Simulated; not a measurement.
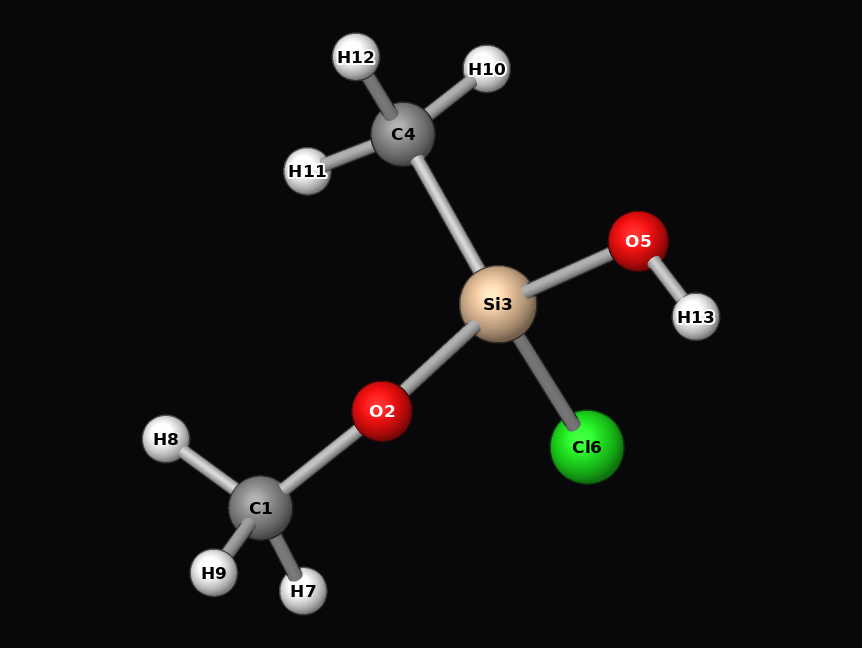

The questions are on Mulliken charges. The computed structure is the end point of a PBE0-D4/def2-TZVP optimisation. No frequency run is at hand to confirm it as a minimum. Method: RKS PBE0-D4/def2-TZVP.

**Which atom carries the highest charge (most positive or least negative)?**

Si3 (0.68 e).

**And the lowest?**

O5 (−0.52 e).

List the Mulliken charges.

```tsv
atom	value (e)
C1	−0.22
O2	−0.32
Si3	0.68
C4	−0.50
O5	−0.52
Cl6	−0.28
H7	0.13
H8	0.12
H9	0.13
H10	0.15
H11	0.14
H12	0.15
H13	0.33
```

Mulliken values depend strongly on the basis set and can even reverse the polarity of a bond.

Run time: the PBE0-D4/def2-TZVP relaxation behind this (13 atoms in its input) needed 44 s of wall time on one NVIDIA H100 GPU, with 2 threads of AMD EPYC 7R13. The host and GPU were shared with other jobs. The program was a development build.
